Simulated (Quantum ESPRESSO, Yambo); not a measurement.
Two runs on SnSeS (1T monolayer (Janus)).

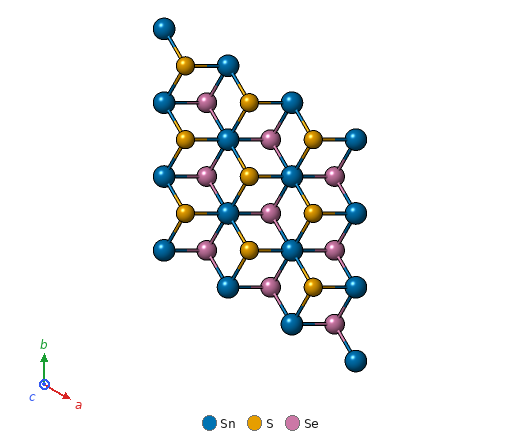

The structure (tin blue, sulfur orange, selenium pink). 3×3×1 cells are drawn. Some periodic images of atoms are drawn too.

The cell holds 3 atoms: 1 Sn, 1 S and 1 Se. Cell: a = 3.789 Å, b = 3.789 Å, c = 15.000 Å, α = 90.0°, β = 90.0°, γ = 120.0°. Vacuum lies along c.

```xyz
3
Lattice="3.7895 0.0000 0.0000 -1.8947 3.2818 0.0000 0.0000 0.0000 15.0000" Properties=species:S:1:pos:R:3
Sn    0.0000    0.0000    7.5516
S     0.0000    2.1878    9.0121
Se    1.8947    1.0939    5.9363
```

The structure was relaxed with PBE. The runs that relaxed it are not among those shown.

The first (Yambo, G0W0 on PBE, norm-conserving files, 6×6×1 mesh, 113 bands, screening to 108.8 eV, Godby-Needs plasmon pole) moved the gap on the mesh from 0.96 eV to 2.17 eV.

Question: What gap does the second give (Yambo, evGW0 on PBE, norm-conserving files, 6×6×1 mesh, 113 bands, screening to 108.8 eV, Godby-Needs plasmon pole, carried to self-consistency)?

2.35 eV, that is +0.19 eV from the first. Updating the levels in G widens the gap a little.

The many-body steps are scalar-relativistic: spin-orbit coupling is not in them.

Wall times in the study that this comes from, which may hold more runs than are used here (PBE, SnSeS, 3 atoms, cutoff 104 Ry), all on 4 MPI ranks of Arm Neoverse V1, shared host:

| program | run | k-mesh | bands | wall time |
| --- | --- | --- | --- | --- |
| Quantum ESPRESSO's pw.x | SCF | 9×9×1 | – | 48 s |
| Quantum ESPRESSO's pw.x | states at fixed density | 6×6×1 | 113 | 56 s |

Each time is that of one step. Some steps read the files of earlier runs, which need not all be listed here.

[Paths, hosts, dates, memory and timing lines, banners, echoed tables and standing remarks are left out of the program output.]

[Logs are printed without paths, hosts, clocks, repeated set-up lines and the standing remarks that a program may print on its own settings, such as how far it seeks lower states.]

[Runs of the session that timed out or met a known fault of the program may be left out.]

[Hosts, paths, dates, database ids (printed as entryN), source tags and the programs' standing remarks are cut or masked in the printed files.]

[This study's Quantum ESPRESSO runs used version 7.5.]
